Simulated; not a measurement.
## WO2 monolayer (1T) under uniaxial strain along a, the zigzag direction, with the width clamped

Aim: how do the optical modes of WO2 monolayer (1T) shift and split under this strain?

Program: an electronic-structure code. Level of theory: DFT LDA, scalar-relativistic, plane waves, PAW; PAW set soft_1. Results are calculated unless marked as measured.

### 1. Starting point

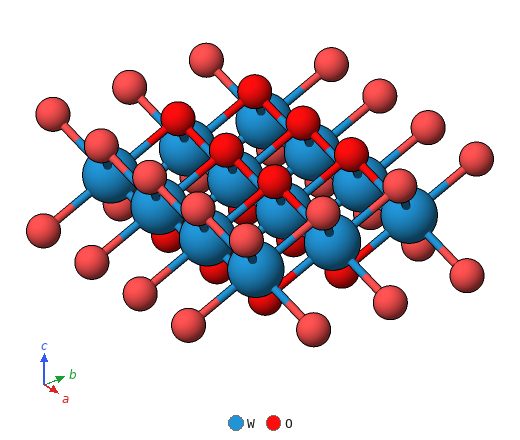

The starting structure, seen slightly off an axis (tungsten blue, oxygen red). 3×2×1 cells are drawn. Some periodic images of atoms are drawn too.

The cell holds 3 atoms: 1 W and 2 O. Cell: a = 2.820 Å, b = 2.820 Å, c = 28.308 Å, α = 90.0°, β = 90.0°, γ = 120.0°. Vacuum lies along c. The height across the vacuum is the one that the program set for its solve, not the one typed.

### 2. A rough relaxation first

The start is far from rest, so a relaxation with loose tolerances brings it close first. The program lengthens the typed cell of 20.0 Å along the normal to 28.3 Å, as its cut-off of the electrostatics needs, and moves no atom.

Contents of input.yaml:

```yaml
crystal:
  lattice:
    - [2.82, 0.0, 0.0]
    - [-1.41, 2.44219, 0.0]
    - [0.0, 0.0, 20.0]
  atoms:
    - { symbol: W, position: [0.0, 0.0, 0.5] }
    - { symbol: O, position: [0.333333, 0.666667, 0.55635] }
    - { symbol: O, position: [0.666667, 0.333333, 0.44365] }
  periodic: [true, true, false]
kpoints:
  mp_grid: { grid: [9, 9, 1] }
hamiltonian:
  xc: lda
  pseudopotentials: { kind: paw, paw: { folder: soft_1 }, xc_functional: pbe }
scf:
  occupations: { method: gaussian, width: 0.1 }
output:
  forces: true
  stress: true
  eigenvalues: true
relax:
  adjacent_minimum: "off"
  f_tol: 0.05
  max_steps: 80
  cell: { stress_2d_tol: 0.02 }
```

On the command line:

```console
$ dft run input.yaml --threads 4 --pin off --max-ram 16384MiB --backend cpu --events-out ev --progress --plain --runs-dir out
```

Numbers of over 12 decimals in the logs are rounded to 6 here.

The log of the run:

```text
[...]
F+E_penalty+E_count = -11240.95249727 eV   max|allowed force component| = 3.491e-4 eV/Å   (the final SCF, on the basis selected at the relaxed cell)
  cell:  # Å, volume = 200.7507 Å³
    - [2.861598, 0.0, 0]
    - [-1.430799, 2.478216, 0]
    - [0, 0, 28.308]
  atoms:
    - { symbol: W, position: [0, 0, 0.353257] }
    - { symbol: O, position: [0.333333, 0.666667, 0.394810] }
    - { symbol: O, position: [0.666667, 0.333333, 0.311705] }
[key lines of the parts left out:]
SCF converged after 6 iterations
Free energy (F): -11240.952497 eV
Fermi energy:    -6.208908 eV
P = ½ c Tr σ = 0.0127 N/m
```

Elapsed: 2.3 s, on 4 threads of AMD EPYC 9R45, shared host; peak memory 0.5 GiB; 7.8 s of CPU time.

The steps of the relaxation:

```
step  energy less that of the first step (eV)  largest force component (eV/Å)  volume (Å³)
   1                                   0.0000                          1.8308       194.96
   2                                  -0.1460                          0.1540       201.06
   3                                  -0.1475                          0.0147       200.54
   4                                  -0.1475                          0.0002       200.52
  5*                                  -0.1517                          0.0012       200.52
   6                                  -0.1515                          0.0003       200.75
  7*                                  -0.1517                          0.0003       200.75
```

Relaxation steps marked * repeat the geometry before them on a plane-wave basis chosen anew for their cell, so energy and pressure can jump there.

The run keeps the 12 symmetry operations that it works with, so distortions that break them were not tested.

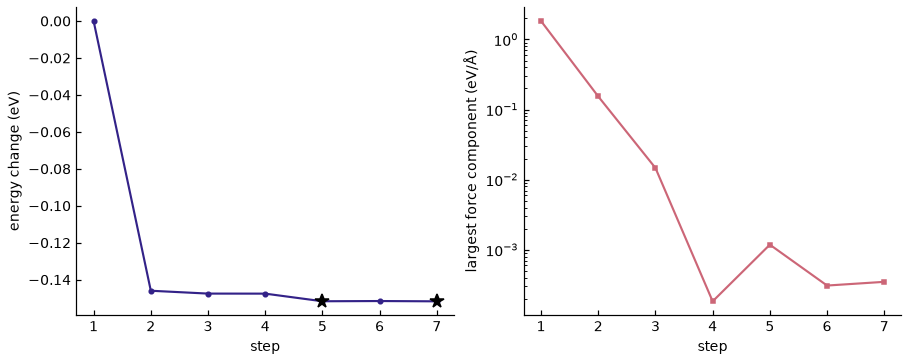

Energy and largest force along the relaxation. Stars mark steps on a basis chosen anew.

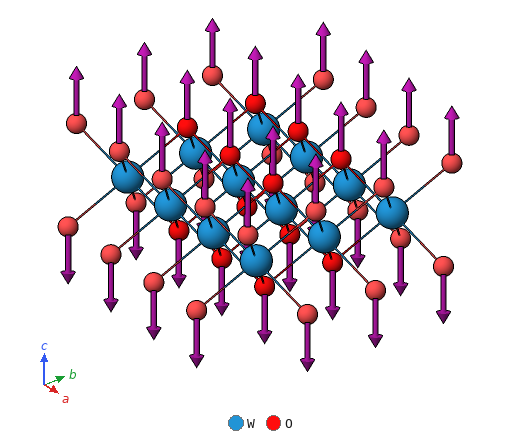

Displacements in the relaxation, exaggerated, measured against the changing cell; the longest in the cell stands for 0.05 Å. 3×2×1 cells are drawn. Some periodic images of atoms are drawn too.

```
cell as run  before  after  change
      a (Å)   2.820  2.862  +1.5 %
      b (Å)   2.820  2.862  +1.5 %
```

The atoms that moved most (Å, along periodic axes as changes of fractional coordinates times the final cell, across vacuum about the mean position):

```
atom     dx     dy      dz  length
  O2  0.000  0.000   0.049   0.049
  O3  0.000  0.000  -0.049   0.049
```

The relaxed structure:

```xyz
3
Lattice="2.8616 0.0000 0.0000 -1.4308 2.4782 0.0000 0.0000 0.0000 28.3080" Properties=species:S:1:pos:R:3
W     0.0000    0.0000   10.0000
O     0.0000    1.6521   11.1763
O     1.4308    0.8261    8.8237
```

This step gave:

| Property | Result |
| --- | --- |
| gap on the k-mesh | 0 eV |
| area per atom | 2.364 Å² |

The relaxation ends with a largest force component of 3.5e-4 eV/Å.

### 3. Bringing the structure to rest

Harmonic phonons are second derivatives at a point where the forces vanish, and they are wanted at zero stress, so atoms and cell are relaxed first.

Contents of input.yaml:

```yaml
crystal:
  lattice:
    - [2.8615977643, 0.0, 0.0]
    - [-1.4307988822, 2.4782163593, 0.0]
    - [0.0, 0.0, 28.308]
  atoms:
    - { symbol: W, position: [0.0, 0.0, 0.3532570298] }
    - { symbol: O, position: [0.3333333333, 0.6666666667, 0.3948095188] }
    - { symbol: O, position: [0.6666666667, 0.3333333333, 0.3117045408] }
  periodic: [true, true, false]
kpoints:
  mp_grid: { grid: [18, 18, 1] }
hamiltonian:
  xc: lda
  pseudopotentials: { kind: paw, paw: { folder: soft_1 }, xc_functional: pbe }
scf:
  occupations: { method: gaussian, width: 0.1 }
output:
  forces: true
  stress: true
  eigenvalues: true
  write_density: true
  write_potential: true
  elf: true
  volumetric_format: npy
relax:
  adjacent_minimum: "off"
  f_tol: 0.005
  max_steps: 80
  cell: { stress_2d_tol: 0.02 }
```

The log of the run:

```text
[...]
Crystal: 3 atoms, lattice volume = 200.751 Å³
Basis set: ecut = 420 eV, 3935 PW (Γ)
Bands: 17, of which v1, the nominal top of the filled ones, is band 13 counted from 1 (12 counted from 0)
Symmetry: 12 space group operations
[...]
k-points: 37 of 324
[...]
SCF iter   1: F=—  HF=-11243.329132 eV  |F-HF|=—  |Δ(HF+E_count)|=         —  Δρ=6.76e-2  dr2=9.90e0  ethr=3.10e-3  ⟨swp⟩=12.2  Hψ=5545  notcnv=0
[...]
SCF iter   9: F=-11240.973529 eV  HF=-11240.973529 eV  |F-HF|=2.18e-11  |Δ(HF+E_count)|=   8.65e-9  Δρ=2.04e-7  dr2=1.15e-10  ethr=1.84e-11  ⟨swp⟩=11.2  Hψ=5368  notcnv=0
SCF 1 converged in 9 iterations: F = -11240.973529 eV  dr2 = 1.15e-10
[...]
relax step   1: F+E_penalty+E_count = -11240.97352884 eV  Δ(F+E_penalty+E_count) = +0.000e0 eV  max|allowed force component| = 6.378e-2 eV/Å  Δτ_max = 0.0000 Å  P = -0.275 N/m  Ω = 200.751 Å³  fix = [c, alpha, beta]  reactions: c -0.000 N/m  (9 SCF iters, dr2 threshold 1.00e-7 eV, accepted)
Crystal: 3 atoms, lattice volume = 199.753 Å³
Basis set: ecut = 420 eV, 3923 PW (Γ)
[...]
SCF iter   5: F=-11240.974876 eV  HF=-11240.974876 eV  |F-HF|=2.44e-8  |Δ(HF+E_count)|=   4.91e-7  Δρ=1.54e-6  dr2=4.08e-9  ethr=3.57e-10  ⟨swp⟩=12.8  Hψ=6318  notcnv=0
SCF 2 converged in 5 iterations: F = -11240.974876 eV  dr2 = 4.08e-9
relax step   2: F+E_penalty+E_count = -11240.97487594 eV  Δ(F+E_penalty+E_count) = -1.347e-3 eV  max|allowed force component| = 2.349e-4 eV/Å  Δτ_max = 0.0068 Å  P = +0.032 N/m  Ω = 199.753 Å³  energy of the carried Pulay correction = +6.441e-4 eV  fix = [c, alpha, beta]  reactions: c +0.000 N/m  (5 SCF iters, dr2 threshold 2.54e-7 eV, accepted)
Crystal: 3 atoms, lattice volume = 199.814 Å³
[...]
SCF iter   4: F=-11240.974838 eV  HF=-11240.974838 eV  |F-HF|=1.09e-10  |Δ(HF+E_count)|=   2.21e-9  Δρ=2.69e-7  dr2=1.05e-10  ethr=6.59e-12  ⟨swp⟩=12.3  Hψ=4934  notcnv=0
SCF 3 converged in 4 iterations: F = -11240.974838 eV  dr2 = 1.05e-10
relax step   3: F+E_penalty+E_count = -11240.97483849 eV  Δ(F+E_penalty+E_count) = +3.744e-5 eV  max|allowed force component| = 1.342e-4 eV/Å  Δτ_max = 0.0003 Å  P = -0.001 N/m  Ω = 199.814 Å³  energy of the carried Pulay correction = +6.044e-4 eV  fix = [c, alpha, beta]  reactions: c -0.000 N/m  (4 SCF iters, dr2 threshold 1.71e-9 eV, accepted)
[...]
SCF iter   5: F=-11240.974234 eV  HF=-11240.974234 eV  |F-HF|=2.73e-11  |Δ(HF+E_count)|=  2.07e-10  Δρ=2.88e-8  dr2=1.53e-12  ethr=1.00e-12  ⟨swp⟩=16.7  Hψ=5563  notcnv=0
SCF 4 converged in 5 iterations: F = -11240.974234 eV  dr2 = 1.53e-12
relax step   4: F+E_penalty+E_count = -11240.97423438 eV  Δ(F+E_penalty+E_count) = +6.041e-4 eV  max|allowed force component| = 2.917e-4 eV/Å  Δτ_max = 0.0000 Å  P = -0.017 N/m  Ω = 199.814 Å³  fix = [c, alpha, beta]  reactions: c -0.000 N/m  stress off target by 1.72e-2 N/m on what of the cell is left free  SCF on the basis re-selected at this cell (its energy is not comparable with the rows above)  (5 SCF iters)
basis re-selected at this cell: Δ(F+E_penalty+E_count) = +6.041e-4 eV, ΔP = -0.016 N/m vs the last step (what re-selecting the basis moved, of the pressure what is left beyond the Pulay correction that the steps carried, after the strain that the cell walked since its last selection, with what the two solves' SCF thresholds leave and, on support functions, any second-order correction that the steps lacked; it is no m [...]
WARN: The output density's exchange-correlation potential varies sharply where the density is thin. Do not read a vacuum level from v_tot or v_xc, or from such a field of the output density. On a cell that repeats whose density bears no net charge and no dipole along the vacuum's axis use v_es (v_loc + v_h of the components); under efield.dipole_correction with no amplitude use v_es + v_field, which holds any externa [...]
SCF converged after 5 iterations
Free energy (F): -11240.974234 eV
[...]
Internal energy: -11240.967274 eV  (E = F + TS)
E sigma→0 (E₀):  -11240.970754 eV
Entropy (-TS):   -0.006960 eV (-2.320 meV/atom)
Fermi energy:    -6.248177 eV
[...]
--- Forces (eV/Å), atoms counted from 1 ---
  atom   1  W     -0.00000000     0.00000000     0.00000000
  atom   2  O     -0.00000000     0.00000000    -0.00029171
  atom   3  O      0.00000000     0.00000000     0.00029171
  max |Σ_I F_I| component: 3.70e-17 eV/Å
--- 2D stress c σ (N/m, compression-positive) ---
       -0.017236      -0.000000       0.000000
       -0.000000      -0.017236       0.000000
        0.000000       0.000000      -0.000000
  P = ½ c Tr σ = -0.0172 N/m
--- Band table (eV; the first three rows and the last of 37) ---
  k-point 0: bands = [... 9 lower, -10.6724, -9.7542, -9.7542, -6.7145, -6.7145, -5.5326, -2.5083, -1.5860]
  k-point 1: bands = [... 9 lower, -10.5651, -9.9976, -9.8512, -6.7216, -6.5943, -5.5194, -2.3409, -1.7319]
  k-point 2: bands = [... 9 lower, -10.6293, -10.3080, -10.0854, -6.7882, -6.2845, -5.4581, -2.1449, -1.7231]
  k-point 36: bands = [... 9 lower, -11.6921, -11.6921, -10.8650, -5.3201, -5.2256, -5.2256, -0.4939, -0.4939]
--- Relaxed structure (3 steps of the walk, 3 accepted, 1 SCFs on fresh bases) ---
[...]
cell:  # Å, volume = 199.8144 Å³
    - [2.854917, 2.8800005929430156e-11, 0]
    - [-1.427459, 2.472431, 0]
    - [0, 0, 28.308]
  atoms:
    - { symbol: W, position: [0, 0, 0.3532570298] }
    - { symbol: O, position: [0.333333, 0.666667, 0.395042] }
    - { symbol: O, position: [0.666667, 0.333333, 0.311472] }
```

Wall time 3.5 s (4 threads); peak memory 0.6 GiB.

Relaxation path:

```
step  energy less that of the first step (eV)  largest force component (eV/Å)  volume (Å³)
   1                                   0.0000                          0.0638       200.75
   2                                  -0.0013                          0.0002       199.75
   3                                  -0.0013                          0.0001       199.81
  4*                                  -0.0007                          0.0003       199.81
```

Relaxation steps marked * repeat the geometry before them on a plane-wave basis chosen anew for their cell, so energy and pressure can jump there.

Forces are held to the 12 operations that the run works with; a distortion that breaks them can't arise in this run.

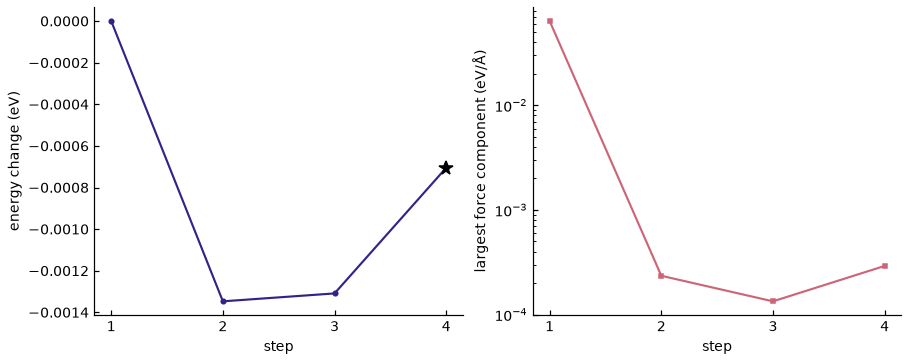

Energy and largest force along the relaxation. Stars mark steps on a basis chosen anew.

```
cell as run  before  after  change
      a (Å)   2.862  2.855  -0.2 %
      b (Å)   2.862  2.855  -0.2 %
```

Final coordinates:

```xyz
3
Lattice="2.8549 0.0000 0.0000 -1.4275 2.4724 0.0000 0.0000 0.0000 28.3080" Properties=species:S:1:pos:R:3
W     0.0000    0.0000   10.0000
O     0.0000    1.6483   11.1828
O     1.4275    0.8241    8.8172
```

Numbers from this step:

```yaml
area_per_atom: 2.353 Å²
```

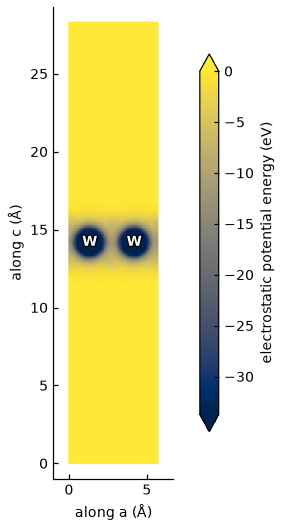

Electrostatic potential energy in the ac plane at fractional y = 0.000, with atoms of W within 0.2 Å of it. With pseudopotentials it is smooth inside the atoms' cores, unlike the true potential. The map starts off the cell's origin, so that atoms lie inside it.

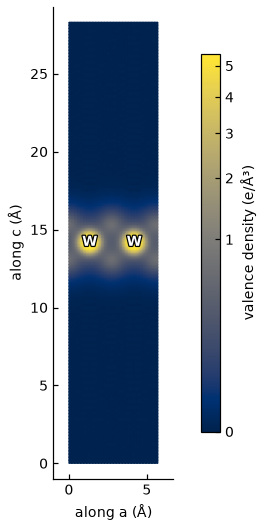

Valence density in the ac plane at fractional y = 0.000, with atoms of W within 0.2 Å of it. It is the smooth field of the valence electrons, not physical close to the nuclei. The map starts off the cell's origin, so that atoms lie inside it. The colour scale is stretched toward low values.

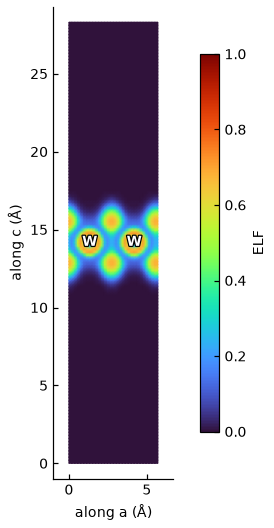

ELF in the ac plane at fractional y = 0.000, with atoms of W within 0.2 Å of it. It is the smooth field of the valence electrons, not physical close to the nuclei. The map starts off the cell's origin, so that atoms lie inside it.

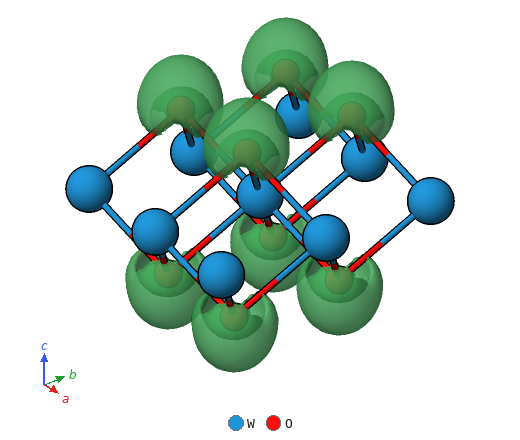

Surface of ELF = 0.79. 2×2×1 cells are drawn.

The relaxation ends with a largest force component of 2.9e-4 eV/Å.

### 4. Tight relaxation

Phonons need small forces and stress, so the relaxation is finished with tight tolerances on 18×18×1 k points.

input.yaml, the sections that differ from step 3:

```yaml
crystal:
  lattice:
    - [2.8549170673, 0.0, 0.0]
    - [-1.4274585337, 2.4724307059, 0.0]
    - [0.0, 0.0, 28.308]
  atoms:
    - { symbol: W, position: [0.0, 0.0, 0.3532570298] }
    - { symbol: O, position: [0.3333333333, 0.6666666667, 0.3950417703] }
    - { symbol: O, position: [0.6666666667, 0.3333333333, 0.3114722893] }
  periodic: [true, true, false]
scf:
  occupations: { method: methfessel_paxton, width: 0.2 }
relax:
  adjacent_minimum: "off"
  f_tol: 0.001
  max_steps: 60
  cell: { stress_2d_tol: 0.002 }
# kpoints, hamiltonian, output: as in step 3
```

The log of the run:

```text
[...]
Crystal: 3 atoms, lattice volume = 199.814 Å³
Basis set: ecut = 420 eV, 3923 PW (Γ)
Bands: 17, of which v1, the nominal top of the filled ones, is band 13 counted from 1 (12 counted from 0)
Symmetry: 12 space group operations
[...]
k-points: 37 of 324
[...]
--- Relaxed structure (2 steps of the walk, 2 accepted, 1 SCFs on fresh bases) ---
[...]
cell:  # Å, volume = 199.7641 Å³
    - [2.854557, 2.8863779399689932e-11, 0]
    - [-1.427279, 2.472119, 0]
    - [0, 0, 28.308]
  atoms:
    - { symbol: W, position: [0, 0, 0.353257] }
    - { symbol: O, position: [0.333333, 0.666667, 0.395048] }
    - { symbol: O, position: [0.666667, 0.333333, 0.311466] }
[key lines of the parts left out:]
SCF converged after 6 iterations
Free energy (F): -11240.971513 eV
Fermi energy:    -6.251735 eV
P = ½ c Tr σ = 0.0010 N/m
```

The job ended after 2.7 s (4 threads; peak memory 0.59 GiB).

Little changed from the start: no atom moved by 0.005 Å and no cell edge by 0.1 %.

Numbers from this step:

```
area per atom : 2.352 Å²
```

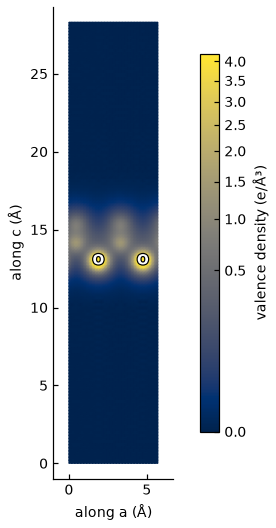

Valence density in the ac plane at fractional y = 0.333, with atoms of O within 0.2 Å of it. It is the smooth field of the valence electrons, not physical close to the nuclei. The colour scale is stretched toward low values.

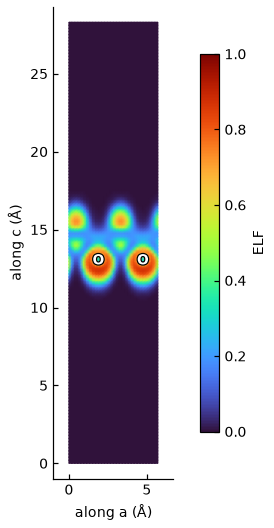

ELF in the ac plane at fractional y = 0.333, with atoms of O within 0.2 Å of it. It is the smooth field of the valence electrons, not physical close to the nuclei.

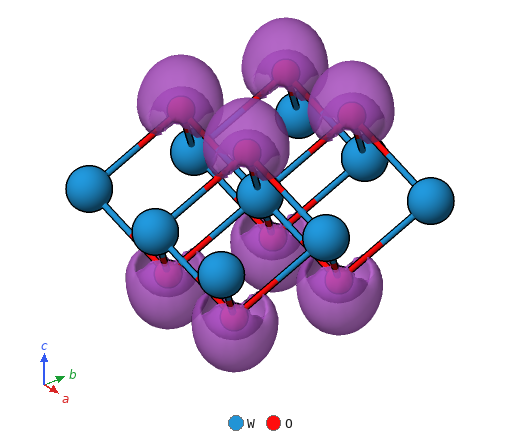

Surface of ELF = 0.79. 2×2×1 cells are drawn.

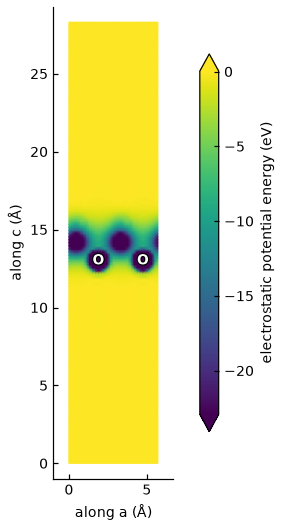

Electrostatic potential energy in the ac plane at fractional y = 0.333, with atoms of O within 0.2 Å of it. With pseudopotentials it is smooth inside the atoms' cores, unlike the true potential.

The largest force component left is 0.059 meV/Å, within the tolerances set.

(Continued in part 2 of 3.)

[Logs are printed without paths, hosts, clocks, repeated set-up lines and the standing remarks that a program may print on its own settings, such as how far it seeks lower states.]

[Hosts, paths, dates, database ids (printed as entryN), source tags and the programs' standing remarks are cut or masked in the printed files.]
